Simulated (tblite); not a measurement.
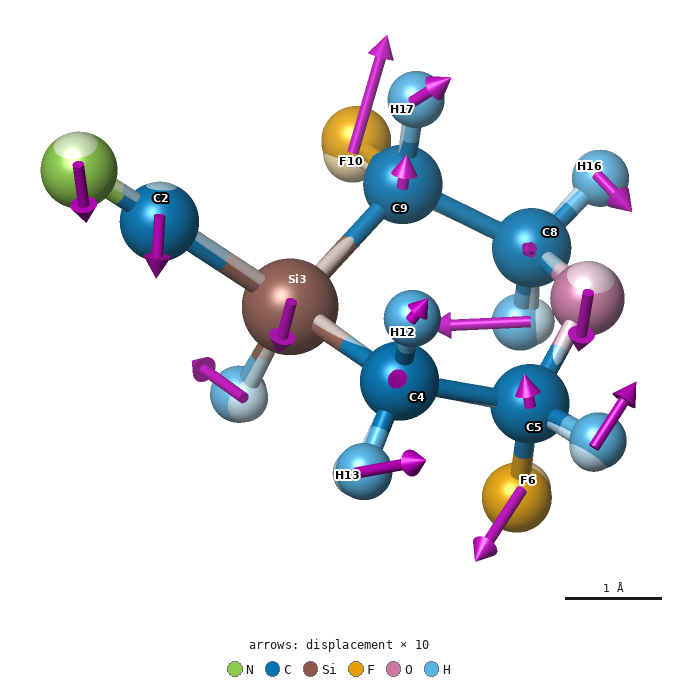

A relaxation of C$_{5}$H$_{7}$F$_{2}$NOSi. The starting structure is drawn faded, the final one solid; purple arrows show the displacements, 10 times their true length. The two geometries are superimposed by the best rigid fit.

A ball-and-stick model, seen from a free direction.

Computed with GFN2-xTB geometry optimisation, gas phase (tblite 0.8.0). 

What happened in the run?

The energy falls by 0.227 eV in 51 geometry steps. The largest move after the best rigid fit is that of an F atom, 0.13 Å. By element the largest moves are F 0.13 Å, H 0.11 Å, O 0.08 Å, N 0.08 Å, Si 0.07 Å, C 0.07 Å. Near-neighbour distances that change, for instance: C–O 1.436 → 1.378 Å, C–Si 1.876 → 1.923 Å, C–F 1.348 → 1.387 Å, H–Si 1.487 → 1.461 Å. Among the angles between lasting bonds that change: C–Si–H 109.0° → 115.6°, H–C–H 104.5° → 108.5°, C–C–O 111.8° → 115.7°. Cost: 0.32 s on 1 thread of Intel(R) Xeon(R) 6975P-C, on a shared host.
